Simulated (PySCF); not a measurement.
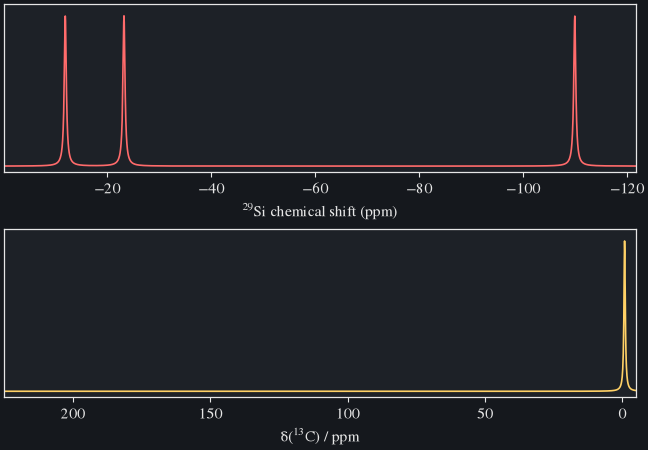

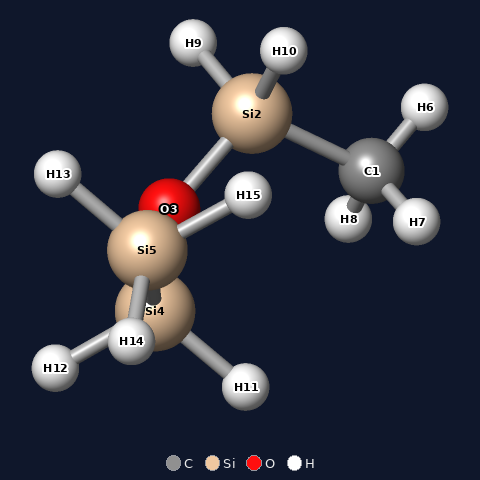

Spectrum and numbered structure of CH₁₀OSi₃, SMILES C[SiH2]O[SiH2][SiH3]. GIAO shifts, PBE0/pcSseg-1 (IEF-PCM acetonitrile) with PySCF, at a PBE0-D3(BJ)/def2-SVP geometry (no frequency check), against TMS for ²⁹Si and TMS for ¹³C computed at the same level. fully decoupled, line heights follow the number of nuclei, widths are arbitrary (no quadrupolar broadening); values of one conformer, averaged over nuclei that symmetry or rotation about single bonds exchange, these motions taken as fast; other conformers aren't averaged in.

Which ²⁹Si nuclei are the least shielded, and which the most?

Answer. Least shielded: Si2 at −11.9 ppm. Most shielded: Si5 at −110.0 ppm.

Where does the ¹³C line lie?

Answer. At −0.9 ppm (C1).

Time and hardware: the PBE0/pcSseg-1 NMR shielding run behind this (15 atoms in its input) took 26 s on one thread of Arm Neoverse N1, with a peak memory of 0.81 GiB. The host was shared with other jobs, which can slow a run.
